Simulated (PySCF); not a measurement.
**Excited-state calculation, with input and output: C$_{2}$H$_{3}$ClFN**

System: C$_{2}$H$_{3}$ClFN.
Method: TDDFT CAM-B3LYP/def2-SVPD, vertical, gas phase, core orbitals frozen in the response (PySCF 2.14.0).

The geometry comes from this level: PBE0-D3(BJ)/def2-SVPD.

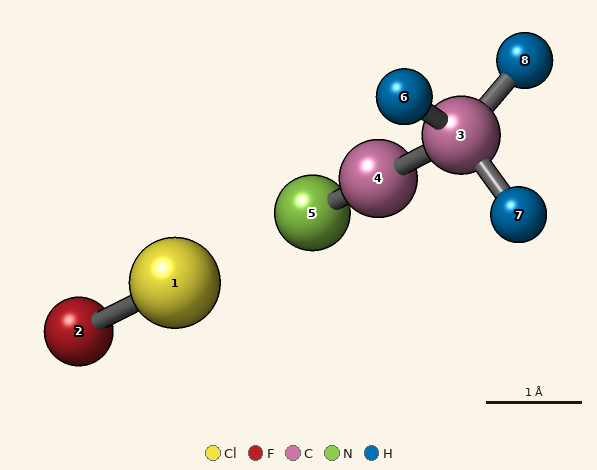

**Figure 1.** The structure (ball-and-stick view, seen at a tilt; atoms are numbered from 1 in the order of the input). Bond lengths as drawn: Cl–F 1.68 Å, C–C 1.45 Å, C–H 1.10 Å and C–N 1.15 Å.

## Summary

| quantity | value |
| --- | --- |
| outcome | converged |
| total energy | −692.335682 hartree |
| HOMO | −9.93 eV |
| LUMO | −0.49 eV |
| dipole moment | 7.28 D |
| mean polarisability | 52.91 a.u. |
| lowest singlet excitation | 4.50 eV |
| hardware | 1 CPU thread, shared host |
| wall time | 18 s |
| peak memory | 0.62 GiB |

## Input
```
{"job": {"kind": "uv", "xc": "CAM-B3LYP", "basis": "def2-SVPD", "nstates": 6, "ntriplets": 2}, "charge": 0, "multiplicity": 1, "parts": [{"atoms": "0-1", "charge": 0, "multiplicity": 1}, {"atoms": "2-7", "charge": 0, "multiplicity": 1}]}
Cl     0.399098     0.272269     0.325319
F     -0.297198    -0.916685    -0.635178
C      2.455582     3.812055     3.210113
C      1.864618     2.788266     2.370393
N      1.394228     1.974450     1.703158
H      3.131744     3.351366     3.942528
H      3.025259     4.519643     2.593156
H      1.667369     4.358206     3.745206
```

The first line tells a small driver script what to run in PySCF; the rest is the geometry in Å.

Launched with:
```bash
OMP_NUM_THREADS=1 python <driver script> task.json out
```

## Log
```
coarse grid: 7808 points
cycle   1  E = -692.1935382269  dE =  3.213e-01  |g| = 4.956e-01  |ddm| = 3.963e+00
cycle   2  E = -692.1357903301  dE =  5.775e-02  |g| = 7.873e-01  |ddm| = 1.066e+00
cycle   3  E = -692.2543303944  dE = -1.185e-01  |g| = 7.231e-02  |ddm| = 6.415e-01
cycle   4  E = -692.2547683153  dE = -4.379e-04  |g| = 6.209e-02  |ddm| = 9.047e-02
cycle   5  E = -692.2554962601  dE = -7.279e-04  |g| = 1.390e-02  |ddm| = 5.657e-02
cycle   6  E = -692.2555392576  dE = -4.300e-05  |g| = 2.196e-03  |ddm| = 1.672e-02
cycle   7  E = -692.2555408376  dE = -1.580e-06  |g| = 5.688e-04  |ddm| = 4.722e-03
final grid: 72880 points
cycle   8  E = -692.3356807269  dE = -1.260e-05  |g| = 2.697e-03  |ddm| = 3.785e-02
cycle   9  E = -692.3356809242  dE = -1.973e-07  |g| = 2.699e-03  |ddm| = 7.985e-03
cycle  10  E = -692.3356823311  dE = -1.407e-06  |g| = 5.844e-04  |ddm| = 2.962e-03
cycle  11  E = -692.3356823913  dE = -6.017e-08  |g| = 9.071e-05  |ddm| = 5.024e-04
cycle  12  E = -692.3356823925  dE = -1.215e-09  |g| = 5.448e-05  |ddm| = 1.582e-04
cycle  13  E = -692.3356823931  dE = -5.889e-10  |g| = 1.271e-05  |ddm| = 4.826e-05
converged SCF energy = -692.3356823931

Static polarisability (au): isotropic 52.915, principal 37.647 37.647 83.450

Singlet excitations
state   eV       nm        f      main configurations
  1   4.4994    275.6   0.00041   H->L 0.98
  2   4.4996    275.5   0.00041   H-1->L 0.98
  3   7.6830    161.4   0.00000   H-2->L+3 0.33, H-3->L+2 0.33, H->L+2 0.12
  4   7.9624    155.7   0.00110   H-2->L+2 0.18, H-3->L+3 0.18, H-1->L+2 0.17
  5   7.9625    155.7   0.00107   H-3->L+2 0.18, H-2->L+3 0.18, H->L+2 0.17
  6   8.2684    149.9   0.00528   H-5->L 0.62, H-3->L 0.26

Triplet excitations (Tamm-Dancoff, eV): 3.4580 3.4581

== part 1 alone, relaxed ==
coarse grid: 2712 points
cycle   1  E = -559.6591174102  dE =  7.708e-02  |g| = 3.064e-01  |ddm| = 1.426e+00
cycle   2  E = -559.6585360766  dE =  5.813e-04  |g| = 3.315e-01  |ddm| = 3.940e-01
cycle   3  E = -559.6762148008  dE = -1.768e-02  |g| = 8.143e-02  |ddm| = 2.279e-01
cycle   4  E = -559.6773214015  dE = -1.107e-03  |g| = 6.459e-03  |ddm| = 4.557e-02
cycle   5  E = -559.6773341035  dE = -1.270e-05  |g| = 1.810e-03  |ddm| = 8.097e-03
cycle   6  E = -559.6773350519  dE = -9.483e-07  |g| = 2.201e-04  |ddm| = 1.864e-03
final grid: 23352 points
cycle   7  E = -559.7337238824  dE = -2.829e-06  |g| = 1.550e-03  |ddm| = 7.119e-03
cycle   8  E = -559.7337237146  dE =  1.678e-07  |g| = 1.899e-03  |ddm| = 1.888e-03
cycle   9  E = -559.7337242831  dE = -5.685e-07  |g| = 2.846e-04  |ddm| = 1.105e-03
cycle  10  E = -559.7337242994  dE = -1.630e-08  |g| = 2.846e-05  |ddm| = 2.672e-04
cycle  11  E = -559.7337242998  dE = -3.630e-10  |g| = 7.100e-06  |ddm| = 4.564e-05
converged SCF energy = -559.7337242998

Static polarisability (au): isotropic 18.069, principal 15.852 15.853 22.503

Singlet excitations
state   eV       nm        f      main configurations
  1   3.9349    315.1   0.00002   H->L 0.99
  2   3.9350    315.1   0.00002   H-1->L 0.99
  3   8.1015    153.0   0.00306   H-2->L 0.98
  4   8.1020    153.0   0.00306   H-3->L 0.98
  5   9.2657    133.8   0.07605   H->L+1 0.98
  6   9.2657    133.8   0.07605   H-1->L+1 0.98

Triplet excitations (Tamm-Dancoff, eV): 2.8539 2.8541

== part 2 alone, relaxed ==
coarse grid: 5096 points
cycle   1  E = -132.5127323490  dE =  2.360e-01  |g| = 4.437e-01  |ddm| = 3.117e+00
cycle   2  E = -132.4127396973  dE =  9.999e-02  |g| = 8.417e-01  |ddm| = 1.265e+00
cycle   3  E = -132.5658639888  dE = -1.531e-01  |g| = 3.493e-02  |ddm| = 8.090e-01
cycle   4  E = -132.5661246171  dE = -2.606e-04  |g| = 1.531e-02  |ddm| = 9.615e-02
cycle   5  E = -132.5661858357  dE = -6.122e-05  |g| = 2.355e-03  |ddm| = 2.528e-02
cycle   6  E = -132.5661873298  dE = -1.494e-06  |g| = 8.409e-04  |ddm| = 6.445e-03
final grid: 49528 points
cycle   7  E = -132.5890579479  dE = -1.110e-05  |g| = 2.408e-03  |ddm| = 3.358e-02
cycle   8  E = -132.5890578757  dE =  7.217e-08  |g| = 2.564e-03  |ddm| = 7.880e-03
cycle   9  E = -132.5890592891  dE = -1.413e-06  |g| = 7.550e-04  |ddm| = 3.110e-03
cycle  10  E = -132.5890594072  dE = -1.181e-07  |g| = 1.121e-04  |ddm| = 7.440e-04
cycle  11  E = -132.5890594097  dE = -2.517e-09  |g| = 1.580e-05  |ddm| = 2.160e-04
cycle  12  E = -132.5890594098  dE = -6.625e-11  |g| = 3.223e-06  |ddm| = 2.801e-05
converged SCF energy = -132.5890594098

Static polarisability (au): isotropic 28.860, principal 23.802 23.802 38.977

Singlet excitations
state   eV       nm        f      main configurations
  1   7.7179    160.6   0.00000   H-1->L+1 0.40, H->L+2 0.40
  2   8.0718    153.6   0.00153   H-1->L+1 0.23, H->L+2 0.23, H->L+1 0.23
  3   8.0718    153.6   0.00153   H-1->L+2 0.23, H->L+1 0.23, H->L+2 0.23
  4   8.7409    141.8   0.00252   H-1->L 0.77, H->L 0.17
  5   8.7410    141.8   0.00252   H->L 0.77, H-1->L 0.17
  6   9.5071    130.4   0.01770   H-2->L+1 0.92

Triplet excitations (Tamm-Dancoff, eV): 6.3340 6.9259
```

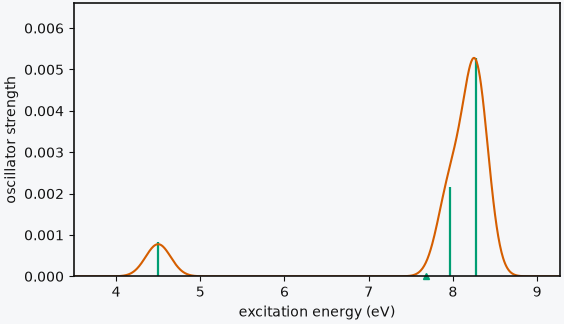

**Figure 2.** Computed excitations as sticks (degenerate states added up, dark ones marked on the axis), with a Gaussian envelope of 0.35 eV full width at half maximum, scaled to the tallest. Of the 6 states the lowest lies at 4.50 eV (f = 0.000); the strongest line is at 8.27 eV, or 150 nm (f = 0.005).

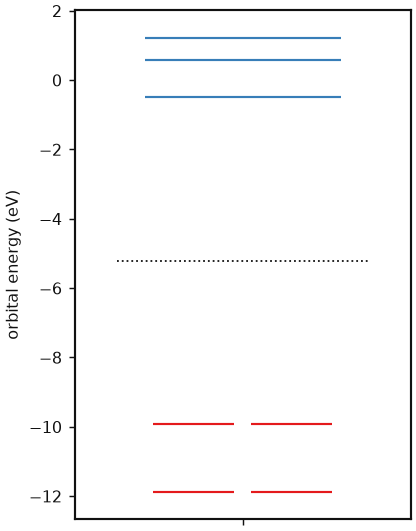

**Figure 3.** Orbital energies near the frontier; the dotted line parts filled from empty levels, and levels within 0.02 eV of each other stand side by side. Highest filled −9.93 eV, lowest empty −0.49 eV, 9.44 eV apart.

Hardware used: one thread of Arm Neoverse V1. The machine was shared with other jobs.
